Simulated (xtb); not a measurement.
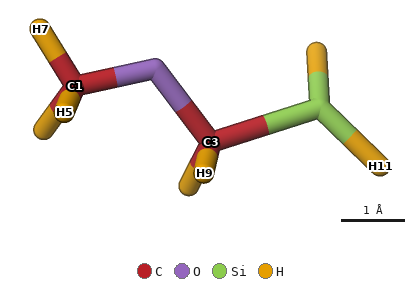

Fig. 1: The starting structure (stick view, seen at a tilt; atoms are numbered from 1 in the order of the input).

# Geometry relaxation, with input and output: C$_{2}$H$_{7}$OSi (part 1 of 2)

C$_{2}$H$_{7}$OSi, multiplicity 2, SMILES COC[SiH2], computed with GFN2-xTB (xtb 6.7.1 later snapshot).

The input (struc.xyz)
```
11
start
C     -0.31923000     1.75404000     0.18569000
O      0.37685000     0.66782000     0.43941000
C     -0.23310000    -0.61190000    -0.06477000
Si     0.94041000    -2.03350000     0.18908000
H     -1.15454000     1.78851000     0.88766000
H     -0.73840000     1.94355000    -0.90166000
H      0.27866000     2.62354000     0.41980000
H     -0.65857000    -0.55918000    -0.99303000
H     -1.10363000    -0.66289000     0.61525000
H      2.20070000    -1.68768000    -0.60794000
H      0.47608000    -3.28034000    -0.02172000
```

Launch command:
```bash
xtb struc.xyz -u 1 -o crude > xtb.out
```

Log
```
* xtb version 6.7.1
   ID    Z sym.   atoms
    1    6 C      1, 3
    2    8 O      2
    3   14 Si     4
    4    1 H      5-11

           -------------------------------------------------
          |                Calculation Setup                |
           -------------------------------------------------

          program call               : xtb struc.xyz -u 1 -o crude
          coordinate file            : struc.xyz
          omp threads                :                     1

           -------------------------------------------------
          |                 G F N 2 - x T B                 |
           -------------------------------------------------

      * Hamiltonian:
        H0-scaling (s, p, d)           1.850000    2.230000    2.230000
        zeta-weighting                 0.500000
      * Dispersion:
        s8                             2.700000
        a1                             0.520000
        a2                             5.000000
        s9                             5.000000
      * Repulsion:
        kExp                           1.500000    1.000000
        rExp                           1.000000
      * Coulomb:
        alpha                          2.000000
        third order                    shell-resolved
        anisotropic                    true
        a3                             3.000000
        a5                             4.000000
        cn-shift                       1.200000
        cn-exp                         4.000000
        max-rad                        5.000000

          ...................................................
          :                      SETUP                      :
          :.................................................:
          :  # basis functions                  29          :
          :  # atomic orbitals                  28          :
          :  # shells                           16          :
          :  # electrons                        25          :
          :  max. iterations                   250          :
          :  Hamiltonian                  GFN2-xTB          :
          :  restarted?                      false          :
          :  GBSA solvation                  false          :
          :  PC potential                    false          :
          :  electronic temp.          300.0000000     K    :
          :  accuracy                    1.0000000          :
          :  -> integral cutoff          0.2500000E+02      :
          :  -> integral neglect         0.1000000E-07      :
          :  -> SCF convergence          0.1000000E-05 Eh   :
          :  -> wf. convergence          0.1000000E-03 e    :
          :  Broyden damping             0.4000000          :
          :  net charge                          0          :
          :  unpaired electrons                  1          :
          ...................................................

 iter      E             dE          RMSdq      gap      omega  full diag
   1    -13.6413126 -0.136413E+02  0.481E+00    2.87       0.0  T
   2    -13.6799518 -0.386391E-01  0.285E+00    2.79       1.0  T
   3    -13.6808863 -0.934520E-03  0.128E+00    2.78       1.0  T
   4    -13.6811654 -0.279072E-03  0.559E-01    2.78       1.0  T
   5    -13.6812664 -0.101048E-03  0.366E-01    2.77       1.0  T
   6    -13.6812764 -0.100310E-04  0.871E-02    2.76       1.0  T
   7    -13.6812837 -0.728422E-05  0.274E-02    2.76       1.1  T
   8    -13.6812839 -0.194703E-06  0.421E-03    2.77       7.2  T
   9    -13.6812839 -0.125319E-07  0.982E-04    2.77      30.7  T
  10    -13.6812839 -0.198223E-08  0.384E-04    2.77      78.5  T

   *** convergence criteria satisfied after 10 iterations ***

         #    Occupation            Energy/Eh            Energy/eV
      -------------------------------------------------------------
         1        2.0000           -0.7105805             -19.3359
       ...           ...                  ...                  ...
         7        2.0000           -0.5217608             -14.1978
         8        2.0000           -0.4776924             -12.9987
         9        2.0000           -0.4423224             -12.0362
        10        2.0000           -0.4327397             -11.7754
        11        2.0000           -0.4139830             -11.2650
        12        2.0000           -0.3889012             -10.5825
        13        1.0000           -0.2848130              -7.7502 (HOMO)
        14                         -0.1831985              -4.9851 (LUMO)
        15                         -0.1493257              -4.0634
        16                         -0.1380541              -3.7566
        17                         -0.1083544              -2.9485
        18                         -0.0629920              -1.7141
       ...                                ...                  ...
        28                          1.0032541              27.2999
      -------------------------------------------------------------
                  HL-Gap            0.1016145 Eh            2.7651 eV
             Fermi-level           -0.2854314 Eh           -7.7670 eV

 SCC (total)                   0 d,  0 h,  0 min,  0.006 sec
 SCC setup                      ...        0 min,  0.000 sec (  1.551%)
 Dispersion                     ...        0 min,  0.000 sec (  0.920%)
 classical contributions        ...        0 min,  0.000 sec (  0.185%)
 integral evaluation            ...        0 min,  0.001 sec ( 13.282%)
 iterations                     ...        0 min,  0.003 sec ( 52.255%)
 molecular gradient             ...        0 min,  0.002 sec ( 28.982%)
 printout                       ...        0 min,  0.000 sec (  2.550%)

         :::::::::::::::::::::::::::::::::::::::::::::::::::::
         ::                     SUMMARY                     ::
         :::::::::::::::::::::::::::::::::::::::::::::::::::::
         :: total energy             -13.530968933109 Eh    ::
         :: gradient norm              0.186335593207 Eh/a0 ::
         :: HOMO-LUMO gap              2.765071749489 eV    ::
         ::.................................................::
         :: SCC energy               -13.681283186467 Eh    ::
         :: -> isotropic ES            0.026175520855 Eh    ::
         :: -> anisotropic ES         -0.000018397630 Eh    ::
         :: -> anisotropic XC          0.000910690763 Eh    ::
         :: -> dispersion             -0.005622525188 Eh    ::
         :: repulsion energy           0.150314253359 Eh    ::
         :: add. restraining           0.000000000000 Eh    ::
         :: total charge              -0.000000000000 e     ::
         :::::::::::::::::::::::::::::::::::::::::::::::::::::

      -----------------------------------------------------------
     |                   =====================                   |
     |                        A N C O P T                        |
     |                   =====================                   |
     |               Approximate Normal Coordinate               |
     |                Rational Function Optimizer                |
      -----------------------------------------------------------

          ...................................................
          :                      SETUP                      :
          :.................................................:
          :   optimization level             crude          :
          :   max. optcycles                   200          :
          :   ANC micro-cycles                  20          :
          :   degrees of freedom                27          :
          :.................................................:
          :   RF solver                   davidson          :
          :   write xtbopt.log                true          :
          :   linear?                        false          :
          :   energy convergence         0.5000000E-03 Eh   :
          :   grad. convergence          0.1000000E-01 Eh/α :
          :   maximum RF displ.          1.0000000          :
          :   Hlow (freq-cutoff)         0.1000000E-01      :
          :   Hmax (freq-cutoff)         5.0000000          :
          :   S6 in model hess.         20.0000000          :
          ...................................................

generating ANC from exact Hessian ...
Using Lindh-Hessian (1995)
 Shifting diagonal of input Hessian by    7.2735086640432749E-003
 Lowest  eigenvalues of input Hessian
    0.000000    0.000000    0.000000    0.000000    0.000000    0.000000
    0.010000    0.010409    0.013948    0.017424    0.022784    0.031828
    0.037128    0.041618    0.068206    0.083301    0.086222    0.093938
 Highest eigenvalues
    0.978854    1.025271    1.070463    1.129625    1.306529    1.775058

........................................................................
.............................. CYCLE    1 ..............................
........................................................................

 iter      E             dE          RMSdq      gap      omega  full diag
   1    -13.6812839 -0.136813E+02  0.132E-04    2.77       0.0  T
   2    -13.6812839 -0.489209E-11  0.825E-05    2.77     365.6  T
   3    -13.6812839 -0.939693E-12  0.202E-05    2.77    1492.4  T
     SCC iter.                  ...        0 min,  0.001 sec
     gradient                   ...        0 min,  0.002 sec
 * total energy  :   -13.5309689 Eh     change       -0.1020979E-09 Eh
   gradient norm :     0.1863369 Eh/α   predicted     0.0000000E+00 (-100.00%)
   displ. norm   :     0.3075930 α      lambda       -0.4122886E-01
   maximum displ.:     0.2112489 α      in ANC's #16, #21, #10, ...

........................................................................
.............................. CYCLE    2 ..............................
........................................................................

 iter      E             dE          RMSdq      gap      omega  full diag
   1    -13.6856603 -0.136857E+02  0.620E-01    3.01       0.0  T
   2    -13.6858318 -0.171498E-03  0.381E-01    3.02       1.0  T
   3    -13.6858465 -0.146628E-04  0.128E-01    3.03       1.0  T
   4    -13.6858650 -0.185614E-04  0.584E-02    3.03       1.0  T
   5    -13.6858664 -0.135545E-05  0.190E-02    3.04       1.6  T
   6    -13.6858665 -0.108662E-06  0.767E-03    3.04       3.9  T
   7    -13.6858665 -0.432017E-07  0.178E-03    3.04      17.0  T
   8    -13.6858666 -0.847191E-09  0.472E-04    3.04      63.9  T
   9    -13.6858666 -0.856382E-10  0.193E-04    3.04     156.6  T
     SCC iter.                  ...        0 min,  0.002 sec
     gradient                   ...        0 min,  0.002 sec
 * total energy  :   -13.5576574 Eh     change       -0.2668842E-01 Eh
   gradient norm :     0.0712131 Eh/α   predicted    -0.2256484E-01 ( -15.45%)
   displ. norm   :     0.1784952 α      lambda       -0.7886035E-02
   maximum displ.:     0.1025547 α      in ANC's #16, #6, #21, ...

........................................................................
.............................. CYCLE    3 ..............................
........................................................................

 iter      E             dE          RMSdq      gap      omega  full diag
   1    -13.6887605 -0.136888E+02  0.359E-01    3.10       0.0  T
   2    -13.6888174 -0.568957E-04  0.224E-01    3.10       1.0  T
   3    -13.6888207 -0.335118E-05  0.592E-02    3.11       1.0  T
   4    -13.6888269 -0.614065E-05  0.265E-02    3.11       1.1  T
   5    -13.6888273 -0.467553E-06  0.109E-02    3.12       2.8  T
   6    -13.6888274 -0.340768E-07  0.359E-03    3.12       8.4  T
   7    -13.6888274 -0.921339E-08  0.912E-04    3.12      33.1  T
   8    -13.6888274 -0.370433E-09  0.393E-04    3.12      76.7  T
     SCC iter.                  ...        0 min,  0.002 sec
     gradient                   ...        0 min,  0.002 sec
 * total energy  :   -13.5620423 Eh     change       -0.4384945E-02 Eh
   gradient norm :     0.0206192 Eh/α   predicted    -0.4068643E-02 (  -7.21%)
   displ. norm   :     0.0661357 α      lambda       -0.5505619E-03
   maximum displ.:     0.0309422 α      in ANC's #1, #7, #2, ...

........................................................................
.............................. CYCLE    4 ..............................
........................................................................

 iter      E             dE          RMSdq      gap      omega  full diag
   1    -13.6881721 -0.136882E+02  0.121E-01    3.12       0.0  T
   2    -13.6881787 -0.663922E-05  0.864E-02    3.12       1.0  T
   3    -13.6881785  0.275861E-06  0.292E-02    3.12       1.0  T
   4    -13.6881799 -0.139909E-05  0.114E-02    3.12       2.6  T
   5    -13.6881799 -0.568779E-07  0.399E-03    3.12       7.6  T
   6    -13.6881799 -0.302289E-08  0.117E-03    3.12      25.8  T
   7    -13.6881799 -0.841681E-09  0.419E-04    3.12      71.9  T
   8    -13.6881799 -0.474305E-10  0.832E-05    3.12     362.5  T
     SCC iter.                  ...        0 min,  0.002 sec
     gradient                   ...        0 min,  0.002 sec
 * total energy  :   -13.5623906 Eh     change       -0.3483072E-03 Eh
   gradient norm :     0.0080680 Eh/α   predicted    -0.2764851E-03 ( -20.62%)
   displ. norm   :     0.0473627 α      lambda       -0.1370765E-03
   maximum displ.:     0.0279877 α      in ANC's #5, #3, #4, ...

   *** GEOMETRY OPTIMIZATION CONVERGED AFTER 4 ITERATIONS ***

------------------------------------------------------------------------
 total energy gain   :        -0.0314217 Eh      -19.7174 kcal/mol
 total RMSD          :         0.1444100 a0        0.0764 Å
 total power (kW/mol):       -20.6243953 (step)-3824.8606 (real)
------------------------------------------------------------------------

 ANCopt (total)                0 d,  0 h,  0 min,  0.022 sec
 optimizer setup                ...        0 min,  0.000 sec (  0.415%)
 model hessian                  ...        0 min,  0.001 sec (  3.081%)
 ANC generation                 ...        0 min,  0.000 sec (  1.242%)
 coordinate transformation      ...        0 min,  0.000 sec (  0.160%)
 single point calculation       ...        0 min,  0.019 sec ( 86.230%)
 optimization log               ...        0 min,  0.000 sec (  1.479%)
 hessian update                 ...        0 min,  0.000 sec (  0.150%)
 rational function              ...        0 min,  0.000 sec (  1.841%)

================
 final structure:
================
11
 xtb: 6.7.1
C           -0.34203007725648        1.77064346947811        0.18970209079308
O            0.42663734215366        0.61580585492583        0.33168061406255
C           -0.26793799790689       -0.57334248164013       -0.00745285378843
Si           1.01887297536114       -1.95645322744990        0.19062970739960
H           -1.20465906928930        1.77691548178766        0.87309448625457
H           -0.71790869226132        1.87269273560418       -0.83663280647217
H            0.30465465825625        2.61795890645522        0.42272830988000
H           -0.63562779176168       -0.49287016452642       -1.04279065739115
H           -1.14456843837875       -0.70402968501711        0.64014959119909
H            2.20830832047433       -1.70837352606491       -0.60653592993653
H            0.41948877060901       -3.27697736355253       -0.00680255200062

 Bond Distances (Angstroems)
```

The xtb run behind this (11 atoms in its input) needed 0.06 s of wall time on one thread of Arm Neoverse N1. The host was shared, so the time is rough.
